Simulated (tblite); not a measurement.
# SiH₂Br₂F (charge −1): geometry relaxation

- system: SiH₂Br₂F, charge −1
- method: GFN2-xTB geometry optimisation, gas phase (tblite 0.8.0)

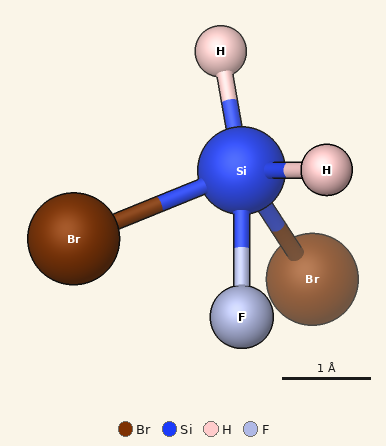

Fig. 1: The structure as given in the input (ball-and-stick view, seen at a tilt). Bond lengths as drawn: Br–Si 2.19 to 2.23 Å, F–Si 1.75 Å and H–Si 1.47 to 1.48 Å.

### Key numbers

| quantity | value |
| --- | --- |
| outcome | converged |
| total energy | −437.0436 eV |
| hardware | 1 CPU thread, shared host |
| peak memory | 0.36 GiB |

### Input
```
{"job": {"kind": "relax", "xc": "GFN2-xTB", "basis": "xTB"}, "charge": -1, "multiplicity": 1}
Br    -1.593600     1.373100    -0.025300
Si    -0.034000    -0.160500     0.011900
Br     1.964400     0.696300    -0.496200
H      0.058100    -0.681700     1.398000
H     -0.362000    -1.216000    -0.953200
F     -0.194000     0.726200    -1.484300
```

The first line tells a small driver script what to run in tblite; the rest is the geometry in Å.

Launched with:
```bash
OMP_NUM_THREADS=1 python <driver script> task.json out
```

### Output
```
step      E/eV     max force
  0    -433.76035    6.401
  1    -434.76917    4.141
  2    -435.97507    1.630
  3    -436.23047    1.421
  4    -436.36897    1.435
  5    -436.44302    1.288
  6    -436.54899    0.795
  7    -436.58996    0.442
  8    -436.60204    0.361
  9    -436.61068    0.231
 10    -436.61475    0.149
 11    -436.61851    0.097
 12    -436.61934    0.088
 13    -436.61988    0.078
 14    -436.62045    0.075
 15    -436.62144    0.131
 16    -436.62316    0.201
 17    -436.62593    0.269
 18    -436.62960    0.249
 19    -436.63397    0.224
 20    -436.64086    0.354
 21    -436.65948    0.717
 22    -436.66737    1.082
 23    -436.68064    1.114
 24    -436.71721    1.551
 25    -436.77761    1.913
 26    -436.83445    1.296
 27    -436.86852    0.829
 28    -436.91135    1.181
 29    -436.93895    0.682
 30    -436.96319    0.387
 31    -436.99565    0.424
 32    -437.01136    0.403
 33    -437.02353    0.284
 34    -437.02924    0.152
 35    -437.03152    0.120
 36    -437.03269    0.099
 37    -437.03377    0.093
 38    -437.03605    0.120
 39    -437.03777    0.143
 40    -437.03948    0.132
 41    -437.04027    0.081
 42    -437.04075    0.074
 43    -437.04145    0.091
 44    -437.04248    0.099
 45    -437.04327    0.075
 46    -437.04354    0.039
 47    -437.04359    0.020
 48    -437.04360    0.015
 49    -437.04362    0.012
 50    -437.04364    0.011
 51    -437.04364    0.006
```

### Trajectory as extended XYZ (Å, eV, eV/Å), 34 of the 52 frames kept, from step=0 to step=51
```
6
Properties=species:S:1:pos:R:3:forces:R:3 step=0 energy=-433.76035
Br   -1.5936    1.3731   -0.0253   -4.2380   1.9600   4.3780
Si   -0.0340   -0.1605    0.0119   -0.2690   0.4210  -2.0250
Br    1.9644    0.6963   -0.4962    3.1360  -0.1260   1.5560
H     0.0581   -0.6817    1.3980    0.0730   0.1260  -0.1330
H    -0.3620   -1.2160   -0.9532    0.0100  -1.1730   0.8560
F    -0.1940    0.7262   -1.4843    1.2880  -1.2090  -4.6310
6
Properties=species:S:1:pos:R:3:forces:R:3 step=2 energy=-435.97507
Br   -1.7779    1.4494    0.1867   -0.2370  -0.2550   1.0550
Si   -0.0496   -0.1104   -0.1077   -0.0410   1.0350  -1.2590
Br    2.1168    0.6836   -0.4054    0.5190  -0.3390   0.9550
H     0.0607   -0.6659    1.3750   -0.0430   0.6550  -1.0770
H    -0.3633   -1.2817   -0.9068   -0.0500  -0.5710   0.4980
F    -0.1478    0.6625   -1.6910   -0.1480  -0.5260  -0.1710
6
Properties=species:S:1:pos:R:3:forces:R:3 step=3 energy=-436.23047
Br   -1.8273    1.4622    0.2605    0.2600  -0.4720   0.4870
Si   -0.0544   -0.0758   -0.1636    0.0140   0.5550  -0.7620
Br    2.1650    0.6734   -0.3630    0.0160  -0.3170   0.6890
H     0.0604   -0.6483    1.3467   -0.0600   0.7660  -1.1950
H    -0.3647   -1.3099   -0.8850   -0.0200  -0.2390   0.4360
F    -0.1401    0.6359   -1.7447   -0.2100  -0.2940   0.3450
6
Properties=species:S:1:pos:R:3:forces:R:3 step=5 energy=-436.44302
Br   -1.8739    1.4569    0.3668    0.5500  -0.5150  -0.0690
Si   -0.0587   -0.0264   -0.2501    0.0600  -0.3290   0.3730
Br    2.2184    0.6476   -0.2855   -0.3800  -0.2220   0.2810
H     0.0573   -0.5894    1.2567   -0.0480   0.7790  -1.0250
H    -0.3664   -1.3473   -0.8399    0.0040   0.1290   0.2020
F    -0.1378    0.5961   -1.7972   -0.1860   0.1570   0.2390
6
Properties=species:S:1:pos:R:3:forces:R:3 step=6 energy=-436.54899
Br   -1.8680    1.4303    0.4098    0.4410  -0.3750  -0.2040
Si   -0.0576   -0.0152   -0.2766    0.0300  -0.4560   0.6510
Br    2.2237    0.6259   -0.2381   -0.3240  -0.1350   0.0800
H     0.0536   -0.5286    1.1699    0.0070   0.5400  -0.4260
H    -0.3670   -1.3586   -0.8102   -0.0210   0.0820  -0.0180
F    -0.1459    0.5838   -1.8038   -0.1340   0.3440  -0.0820
6
Properties=species:S:1:pos:R:3:forces:R:3 step=8 energy=-436.60204
Br   -1.8340    1.4017    0.3964    0.1630  -0.1830  -0.0750
Si   -0.0555   -0.0287   -0.2604   -0.0490   0.0420  -0.1710
Br    2.2002    0.6153   -0.2288   -0.0720  -0.0830   0.0620
H     0.0532   -0.4938    1.1370    0.0750   0.1590   0.3150
H    -0.3681   -1.3546   -0.8061   -0.0500  -0.1290  -0.0860
F    -0.1571    0.5975   -1.7872   -0.0660   0.1950  -0.0460
6
Properties=species:S:1:pos:R:3:forces:R:3 step=9 energy=-436.61068
Br   -1.8182    1.3924    0.3794    0.0360  -0.1090   0.0220
Si   -0.0562   -0.0343   -0.2546   -0.0420   0.0870  -0.1970
Br    2.1881    0.6142   -0.2346    0.0240  -0.0760   0.0860
H     0.0559   -0.4911    1.1531    0.0620   0.1200   0.1880
H    -0.3696   -1.3537   -0.8134   -0.0390  -0.1260  -0.0380
F    -0.1612    0.6099   -1.7789   -0.0410   0.1030  -0.0610
6
Properties=species:S:1:pos:R:3:forces:R:3 step=11 energy=-436.61851
Br   -1.8079    1.3753    0.3808   -0.0930  -0.0100   0.0240
Si   -0.0593   -0.0328   -0.2668   -0.0020  -0.0500   0.0210
Br    2.1852    0.6040   -0.2229    0.0640  -0.0500   0.0140
H     0.0613   -0.4689    1.1597    0.0360   0.0530   0.0070
H    -0.3732   -1.3633   -0.8148   -0.0050   0.0260  -0.0060
F    -0.1672    0.6230   -1.7850   -0.0010   0.0300  -0.0600
6
Properties=species:S:1:pos:R:3:forces:R:3 step=12 energy=-436.61934
Br   -1.8102    1.3730    0.3852   -0.0870  -0.0110  -0.0020
Si   -0.0599   -0.0321   -0.2707    0.0060  -0.0530   0.0540
Br    2.1880    0.6010   -0.2186    0.0470  -0.0470  -0.0120
H     0.0626   -0.4631    1.1581    0.0310   0.0410  -0.0070
H    -0.3738   -1.3654   -0.8137   -0.0020   0.0510  -0.0110
F    -0.1678    0.6241   -1.7894    0.0050   0.0180  -0.0210
6
Properties=species:S:1:pos:R:3:forces:R:3 step=14 energy=-436.62045
Br   -1.8183    1.3698    0.3899   -0.0550  -0.0330  -0.0360
Si   -0.0602   -0.0330   -0.2728    0.0130   0.0300   0.0210
Br    2.1942    0.5947   -0.2148    0.0150  -0.0490  -0.0400
H     0.0659   -0.4549    1.1566    0.0190   0.0230   0.0040
H    -0.3747   -1.3649   -0.8133   -0.0060   0.0370  -0.0220
F    -0.1680    0.6258   -1.7946    0.0140  -0.0080   0.0730
6
Properties=species:S:1:pos:R:3:forces:R:3 step=15 energy=-436.62144
Br   -1.8268    1.3659    0.3903   -0.0330  -0.0510  -0.0470
Si   -0.0600   -0.0340   -0.2720    0.0150   0.1050  -0.0190
Br    2.1993    0.5878   -0.2146    0.0010  -0.0500  -0.0520
H     0.0698   -0.4480    1.1576    0.0060   0.0100   0.0100
H    -0.3757   -1.3622   -0.8149   -0.0100   0.0080  -0.0190
F    -0.1678    0.6280   -1.7954    0.0220  -0.0220   0.1270
6
Properties=species:S:1:pos:R:3:forces:R:3 step=17 energy=-436.62593
Br   -1.8671    1.3412    0.3826    0.0160  -0.0960  -0.0460
Si   -0.0574   -0.0332   -0.2654    0.0050   0.2460  -0.1080
Br    2.2211    0.5508   -0.2215   -0.0060  -0.0440  -0.0870
H     0.0890   -0.4151    1.1670   -0.0580  -0.0280   0.0080
H    -0.3812   -1.3468   -0.8255   -0.0120  -0.0740   0.0490
F    -0.1653    0.6405   -1.7862    0.0540  -0.0030   0.1840
6
Properties=species:S:1:pos:R:3:forces:R:3 step=19 energy=-436.63397
Br   -1.9402    1.2820    0.3601    0.0250  -0.1090  -0.0040
Si   -0.0520   -0.0193   -0.2548   -0.0290   0.1090  -0.0670
Br    2.2597    0.4741   -0.2434    0.0310  -0.0310  -0.1270
H     0.1212   -0.3497    1.1834   -0.1510  -0.0490  -0.0230
H    -0.3926   -1.3199   -0.8409    0.0240  -0.0730   0.2100
F    -0.1572    0.6702   -1.7535    0.1000   0.1540   0.0110
6
Properties=species:S:1:pos:R:3:forces:R:3 step=20 energy=-436.64086
Br   -1.9989    1.2254    0.3411    0.0120  -0.1060   0.0260
Si   -0.0485   -0.0044   -0.2485   -0.0440  -0.0800   0.0330
Br    2.2921    0.4065   -0.2639    0.0410  -0.0340  -0.1550
H     0.1439   -0.2916    1.1941   -0.2020  -0.0380  -0.0530
H    -0.4017   -1.3000   -0.8467    0.0630  -0.0300   0.3060
F    -0.1481    0.7015   -1.7251    0.1310   0.2880  -0.1580
6
Properties=species:S:1:pos:R:3:forces:R:3 step=22 energy=-436.66737
Br   -2.2730    0.9474    0.2538    0.2990  -0.1950   0.0940
Si   -0.0334    0.0611   -0.2201   -0.1480  -0.8960   0.5880
Br    2.4450    0.0804   -0.3589   -0.2950  -0.0940  -0.1800
H     0.2487   -0.0054    1.2398   -0.4200   0.1870  -0.5040
H    -0.4440   -1.2082   -0.8656    0.2940   0.1600   0.5700
F    -0.1045    0.8621   -1.5981    0.2710   0.8390  -0.5690
6
Properties=species:S:1:pos:R:3:forces:R:3 step=23 energy=-436.68064
Br   -2.2391    0.9644    0.2577    0.1720  -0.1570   0.1060
Si   -0.0355    0.0599   -0.2233   -0.1430  -0.9410   0.5650
Br    2.4263    0.1087   -0.3551   -0.2160  -0.0940  -0.1770
H     0.2324   -0.0306    1.2302   -0.3490   0.1670  -0.3470
H    -0.4392   -1.2195   -0.8557    0.2780   0.1810   0.5310
F    -0.1060    0.8545   -1.6029    0.2580   0.8450  -0.6780
6
Properties=species:S:1:pos:R:3:forces:R:3 step=25 energy=-436.77761
Br   -2.3184    0.7084    0.1613   -0.1450   0.0590   0.2480
Si   -0.0386    0.1217   -0.2079   -0.1890  -1.7810   0.6720
Br    2.4671   -0.1095   -0.4522   -0.4060  -0.0620  -0.0410
H     0.2452    0.1630    1.2302   -0.1440   0.2620  -0.3450
H    -0.4552   -1.1901   -0.8006    0.5670   0.5000   0.3720
F    -0.0611    1.0440   -1.4799    0.3180   1.0220  -0.9060
6
Properties=species:S:1:pos:R:3:forces:R:3 step=26 energy=-436.83445
Br   -2.3467    0.5238    0.0897   -0.4430   0.2880   0.3190
Si   -0.0483    0.1474   -0.1988   -0.0270  -1.2960  -0.0140
Br    2.4715   -0.2518   -0.5230   -0.5270   0.0130   0.0560
H     0.2421    0.2902    1.2286   -0.0460   0.2490  -0.4150
H    -0.4548   -1.1755   -0.7479    0.7830   0.4300   0.1160
F    -0.0249    1.2033   -1.3977    0.2600   0.3160  -0.0620
6
Properties=species:S:1:pos:R:3:forces:R:3 step=28 energy=-436.91135
Br   -2.4138    0.4997    0.1262    0.0150   0.1250   0.1080
Si   -0.0477    0.1095   -0.2222    0.2140   0.6670  -0.1940
Br    2.4645   -0.2929   -0.5203   -0.4980  -0.0170   0.0310
H     0.2354    0.3422    1.1540    0.0840   0.3310   0.3720
H    -0.4062   -1.1543   -0.7086    0.1320  -1.0320  -0.5580
F     0.0067    1.2331   -1.3781    0.0540  -0.0740   0.2410
6
Properties=species:S:1:pos:R:3:forces:R:3 step=29 energy=-436.93895
Br   -2.3902    0.5256    0.1397   -0.0570   0.1040   0.0910
Si   -0.0476    0.1077   -0.2328    0.1930   0.2750   0.1310
Br    2.4505   -0.2668   -0.4999   -0.4360  -0.0360  -0.0140
H     0.2363    0.3309    1.1672   -0.0120   0.2460  -0.0590
H    -0.4064   -1.1777   -0.7223    0.2330  -0.5330  -0.3560
F    -0.0038    1.2177   -1.4010    0.0800  -0.0560   0.2080
6
Properties=species:S:1:pos:R:3:forces:R:3 step=31 energy=-436.99565
Br   -2.4036    0.4796    0.1643    0.0320   0.0300  -0.0290
Si   -0.0352    0.1047   -0.2554    0.0330  -0.1150   0.1340
Br    2.3907   -0.3148   -0.4829   -0.2090  -0.0260  -0.0820
H     0.2381    0.4348    1.1358   -0.0720   0.1410  -0.2280
H    -0.3609   -1.2351   -0.7295    0.2100   0.2700  -0.0950
F     0.0099    1.2682   -1.3814    0.0060  -0.3000   0.3000
6
Properties=species:S:1:pos:R:3:forces:R:3 step=32 energy=-437.01136
Br   -2.4212    0.4566    0.1653    0.1110  -0.0050  -0.0460
Si   -0.0268    0.1016   -0.2537   -0.0560  -0.2100   0.0400
Br    2.3665   -0.3434   -0.4878   -0.0900  -0.0180  -0.0730
H     0.2405    0.4825    1.1191   -0.0700   0.1250  -0.1060
H    -0.3388   -1.2444   -0.7364    0.1220   0.3820  -0.0390
F     0.0186    1.2846   -1.3556   -0.0160  -0.2750   0.2240
6
Properties=species:S:1:pos:R:3:forces:R:3 step=34 energy=-437.02924
Br   -2.4382    0.4314    0.1435    0.1480  -0.0360   0.0070
Si   -0.0181    0.0904   -0.2340   -0.1000  -0.0850   0.0050
Br    2.3420   -0.3761   -0.5121    0.0540  -0.0170  -0.0100
H     0.2453    0.5289    1.1136   -0.0540   0.0890   0.0740
H    -0.3181   -1.2263   -0.7564   -0.0380   0.0970  -0.0650
F     0.0259    1.2892   -1.3037   -0.0100  -0.0480  -0.0110
6
Properties=species:S:1:pos:R:3:forces:R:3 step=36 energy=-437.03269
Br   -2.4224    0.4282    0.1289    0.0400  -0.0220   0.0620
Si   -0.0218    0.0870   -0.2226   -0.0510  -0.0140   0.0640
Br    2.3422   -0.3755   -0.5197    0.0480  -0.0250   0.0180
H     0.2452    0.5294    1.1268   -0.0470   0.0470   0.0120
H    -0.3246   -1.2130   -0.7698   -0.0140  -0.0410  -0.0790
F     0.0204    1.2813   -1.2927    0.0250   0.0550  -0.0780
6
Properties=species:S:1:pos:R:3:forces:R:3 step=37 energy=-437.03377
Br   -2.4193    0.4238    0.1304    0.0210  -0.0170   0.0640
Si   -0.0235    0.0874   -0.2229   -0.0370  -0.0230   0.0820
Br    2.3429   -0.3790   -0.5170    0.0370  -0.0210   0.0180
H     0.2453    0.5369    1.1268   -0.0510   0.0250  -0.0380
H    -0.3258   -1.2140   -0.7730    0.0020   0.0000  -0.0610
F     0.0192    1.2824   -1.2934    0.0280   0.0350  -0.0660
6
Properties=species:S:1:pos:R:3:forces:R:3 step=39 energy=-437.03777
Br   -2.4104    0.4104    0.1574   -0.0220  -0.0210   0.0410
Si   -0.0326    0.0857   -0.2263    0.0270  -0.0610   0.0960
Br    2.3508   -0.3950   -0.4895   -0.0220  -0.0140   0.0100
H     0.2448    0.5804    1.1106   -0.0430  -0.0330  -0.1050
H    -0.3273   -1.2182   -0.7947    0.0350   0.1380   0.0090
F     0.0136    1.2742   -1.3066    0.0260  -0.0100  -0.0510
6
Properties=species:S:1:pos:R:3:forces:R:3 step=40 energy=-437.03948
Br   -2.4098    0.4053    0.1768   -0.0190  -0.0330   0.0220
Si   -0.0369    0.0830   -0.2270    0.0560  -0.0280   0.0530
Br    2.3566   -0.4041   -0.4724   -0.0540  -0.0130   0.0090
H     0.2439    0.6043    1.0963   -0.0220  -0.0350  -0.0520
H    -0.3266   -1.2159   -0.8077    0.0230   0.1280   0.0200
F     0.0116    1.2649   -1.3152    0.0160  -0.0190  -0.0510
6
Properties=species:S:1:pos:R:3:forces:R:3 step=42 energy=-437.04075
Br   -2.4130    0.4001    0.1921    0.0010  -0.0420   0.0090
Si   -0.0369    0.0807   -0.2258    0.0560   0.0450  -0.0160
Br    2.3588   -0.4126   -0.4603   -0.0610  -0.0140   0.0110
H     0.2430    0.6212    1.0842    0.0050  -0.0100   0.0490
H    -0.3247   -1.2079   -0.8174   -0.0090   0.0350  -0.0030
F     0.0116    1.2559   -1.3219    0.0080  -0.0150  -0.0500
6
Properties=species:S:1:pos:R:3:forces:R:3 step=43 energy=-437.04145
Br   -2.4144    0.3952    0.1989    0.0110  -0.0400   0.0050
Si   -0.0345    0.0812   -0.2251    0.0410   0.0720  -0.0370
Br    2.3572   -0.4177   -0.4546   -0.0510  -0.0120   0.0120
H     0.2430    0.6290    1.0806    0.0140   0.0020   0.0780
H    -0.3241   -1.2019   -0.8222   -0.0210  -0.0130  -0.0150
F     0.0118    1.2517   -1.3266    0.0060  -0.0090  -0.0440
6
Properties=species:S:1:pos:R:3:forces:R:3 step=45 energy=-437.04327
Br   -2.4139    0.3741    0.2192    0.0160  -0.0170  -0.0010
Si   -0.0260    0.0876   -0.2257   -0.0170   0.0610  -0.0410
Br    2.3492   -0.4347   -0.4346   -0.0120   0.0000   0.0080
H     0.2435    0.6543    1.0750    0.0220   0.0090   0.0480
H    -0.3254   -1.1860   -0.8369   -0.0190  -0.0480  -0.0140
F     0.0115    1.2421   -1.3461    0.0100  -0.0050  -0.0010
6
Properties=species:S:1:pos:R:3:forces:R:3 step=46 energy=-437.04354
Br   -2.4119    0.3688    0.2221    0.0060  -0.0070  -0.0010
Si   -0.0251    0.0903   -0.2270   -0.0240   0.0260  -0.0170
Br    2.3473   -0.4376   -0.4309   -0.0050   0.0040   0.0050
H     0.2437    0.6586    1.0753    0.0170   0.0010   0.0100
H    -0.3265   -1.1849   -0.8382   -0.0050  -0.0170  -0.0030
F     0.0115    1.2421   -1.3504    0.0100  -0.0070   0.0070
6
Properties=species:S:1:pos:R:3:forces:R:3 step=48 energy=-437.04360
Br   -2.4106    0.3682    0.2214   -0.0020  -0.0030  -0.0010
Si   -0.0265    0.0914   -0.2280   -0.0140   0.0000   0.0050
Br    2.3471   -0.4369   -0.4309   -0.0060   0.0040   0.0020
H     0.2441    0.6581    1.0758    0.0120  -0.0040  -0.0080
H    -0.3270   -1.1865   -0.8369    0.0020   0.0060   0.0020
F     0.0117    1.2433   -1.3505    0.0070  -0.0030   0.0000
6
Properties=species:S:1:pos:R:3:forces:R:3 step=49 energy=-437.04362
Br   -2.4104    0.3678    0.2213   -0.0040  -0.0020  -0.0010
Si   -0.0274    0.0916   -0.2281   -0.0060  -0.0060   0.0090
Br    2.3469   -0.4368   -0.4308   -0.0050   0.0030   0.0010
H     0.2447    0.6582    1.0754    0.0080  -0.0030  -0.0070
H    -0.3270   -1.1868   -0.8366    0.0020   0.0070   0.0010
F     0.0121    1.2434   -1.3504    0.0040   0.0010  -0.0030
6
Properties=species:S:1:pos:R:3:forces:R:3 step=51 energy=-437.04364
Br   -2.4109    0.3665    0.2222   -0.0010   0.0000  -0.0010
Si   -0.0282    0.0919   -0.2278    0.0020  -0.0040   0.0040
Br    2.3462   -0.4375   -0.4296   -0.0010   0.0010   0.0010
H     0.2460    0.6596    1.0745    0.0020   0.0000  -0.0010
H    -0.3269   -1.1859   -0.8374   -0.0020   0.0010   0.0000
F     0.0127    1.2428   -1.3510   -0.0010   0.0020  -0.0020
```

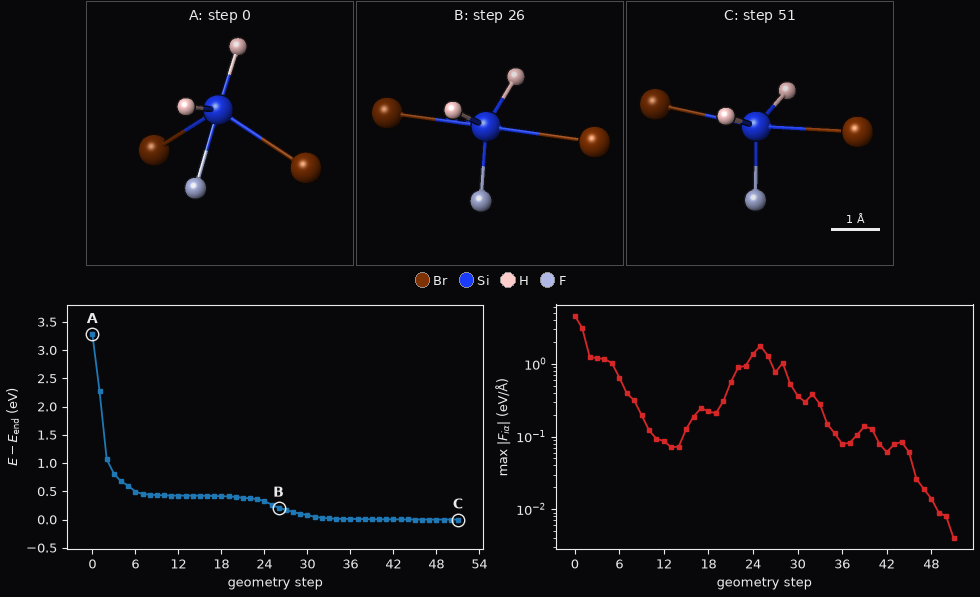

Fig. 2: Frames of the relaxation (ball-and-stick view, seen at a tilt) above the curves, on which the letters mark them (steps are counted from 0).

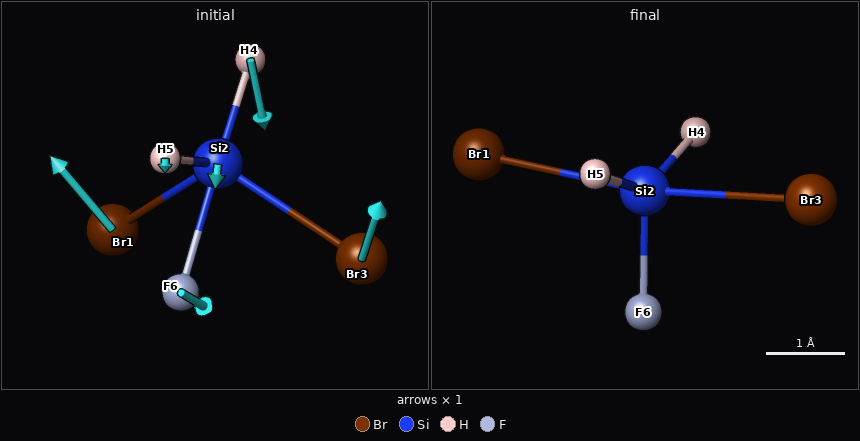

Fig. 3: Before (left) and after (right) the relaxation, at one scale (ball-and-stick view, seen at a tilt). The teal arrows give the displacements, at true length. Over 51 geometry steps the energy falls by 3.283 eV. The largest force component goes from 4.6 to 0.004 eV/Å. Br1 moves most after the best rigid fit: 1.33 Å. By element the largest moves are Br 1.33 Å, H 1.12 Å, F 0.82 Å, Si 0.35 Å. Among the contacts that change: Br1–Si2 2.188 → 2.440 Å, Si2–Br3 2.233 → 2.441 Å, Si2–F6 1.747 → 1.609 Å, Si2–H4 1.484 → 1.447 Å. Among the angles that change: Br1–Si2–Br3 111.4° → 171.6°, H4–Si2–F6 169.8° → 110.1°, H5–Si2–F6 77.4° → 110.1°. (Atoms are counted from 1 in the order of the input.)

Time and hardware: the GFN2-xTB geometry optimisation behind this (6 atoms in its input) needed 0.36 s of wall time on one thread of Arm Neoverse V2. The machine was shared, so the time is rough.
